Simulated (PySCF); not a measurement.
**C₃H₂F₂N (SMILES N#CC[C](F)F) (doublet): density, localisation and related maps**

```xyz
8

N     2.5148    0.0499    0.4841
C     1.4257   -0.1876    0.2429
C     0.0478   -0.5024   -0.0760
C    -0.8474    0.6646    0.1630
F    -0.7163    1.7331   -0.6274
F    -2.1447    0.4052    0.3635
H     0.0168   -0.8238   -1.1304
H    -0.2877   -1.3296    0.5557
```

Geometry: GFN2-xTB.

Level of theory: UKS B3LYP, pcH-1 on C F H N, non-relativistic, mean-field spin-orbit, GIAO in PySCF.

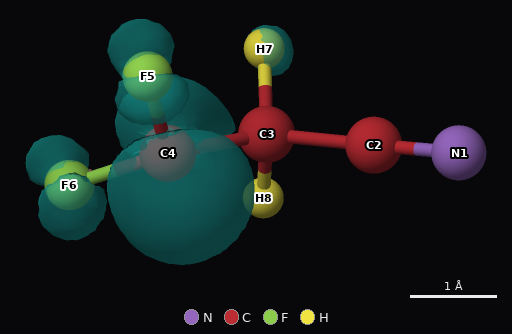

Figure 1. Isosurfaces of the spin density at +0.05 (teal) and −0.05 e/Å³ (pink), seen from one side.

### Where is the unpaired spin?

The unpaired spin (1 electron) lies mostly on C4 (about 0.7), F6 (about 0.1) and F5 (about 0.1), in electrons by Hirshfeld's partition.

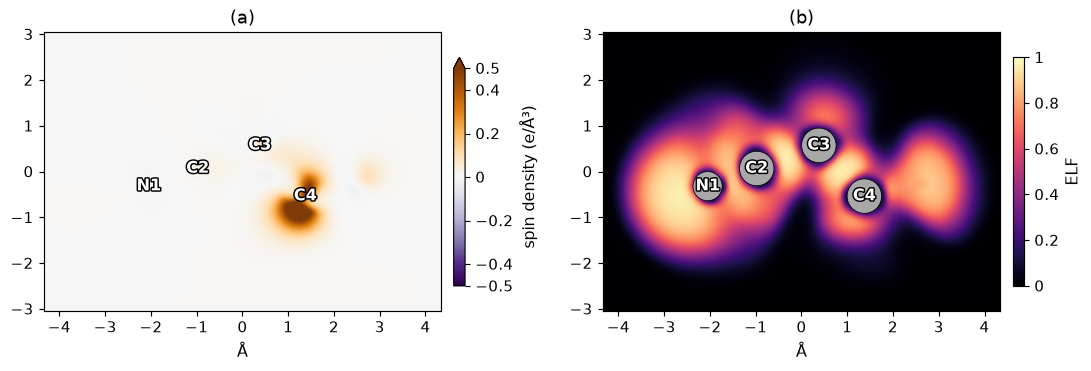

Figure 2. (a) spin density (α minus β); (b) ELF on the plane of atoms C2, C3 and C4. Grey discs cover the atomic cores in the ELF map.

### Describe what can be read from this map.

- The section cuts through N and C sites.
- C–N (1.14 Å): the ELF peaks at about 0.85 between the atoms; a multiple bond.
- C–C (1.45 Å): the ELF peaks at about 0.95 between the atoms, as expected for a covalent bond.
- C–C (1.49 Å): the ELF peaks at about 0.95 between the atoms; a shared electron pair.
- The ELF also peaks beside N1 and F6, away from the bonds: non-bonding electrons, paired or unpaired.

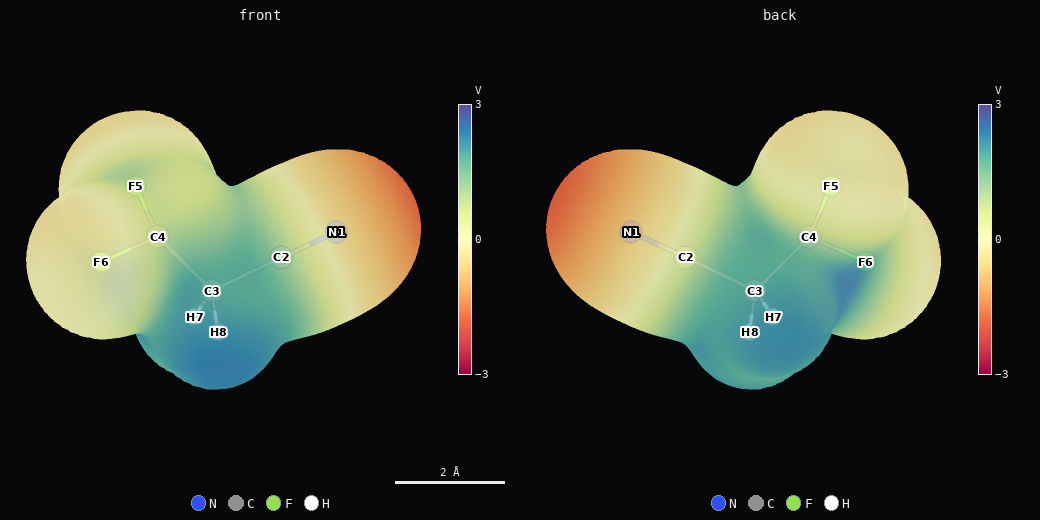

Figure 3. The electrostatic potential painted on the density surface at 0.004 e/bohr³, seen from the front and from behind; red is negative and blue positive.

### Where is the surface potential most negative and most positive?

The most negative region (about −1.8 V) lies over N1, the most positive (about +2.5 V) over C4 and H8. N1 is a likely acceptor of a hydrogen bond.

Cost: the PySCF run behind this (8 atoms in its input) took 19 s of wall time on one thread of Arm Neoverse V1, with a peak memory of 0.59 GiB. The host was shared, so the time is rough.
